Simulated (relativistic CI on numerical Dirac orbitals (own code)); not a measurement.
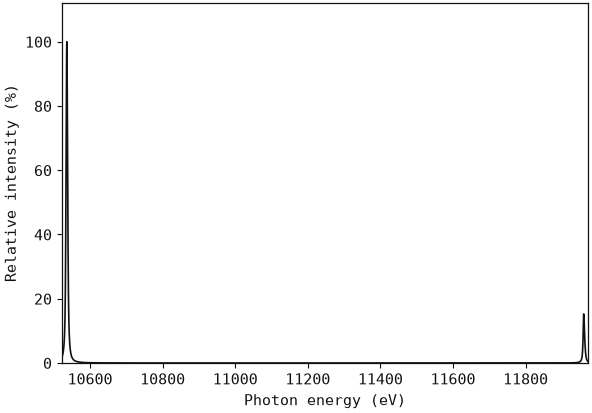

Computed core-level spectrum (absorption) of an ion of charge +3 in a field of D3d symmetry with 10Dq = 23,250, Dσ = −860, Dτ = 260 cm⁻¹. Multiplet model: relativistic Dirac–Coulomb–Breit theory, one configuration a step, Slater integrals scaled by 1, 300 K, Voigt broadening (Lorentzian 3 eV, Gaussian 1 eV full widths), computed with a radial Dirac CI code.

### Identify the element and the shell or line.

L₂,₃ X-ray absorption of Re³⁺, initial configuration [Xe] 4f¹⁴ 5d⁴. The main maxima lie at 10536.1 eV (100) and 11960.2 eV (15), heights in % of the largest; the centroid is at 10717.1 eV. The lower edge holds 0.87 of the intensity (branching ratio, edges parted at 11252 eV), and the core spin-orbit splitting of the orbitals is 1450 eV. The ground state has S = 1.17.

Limits of the model: free-ion energies, so absolute edge positions are off by a few eV from solids.
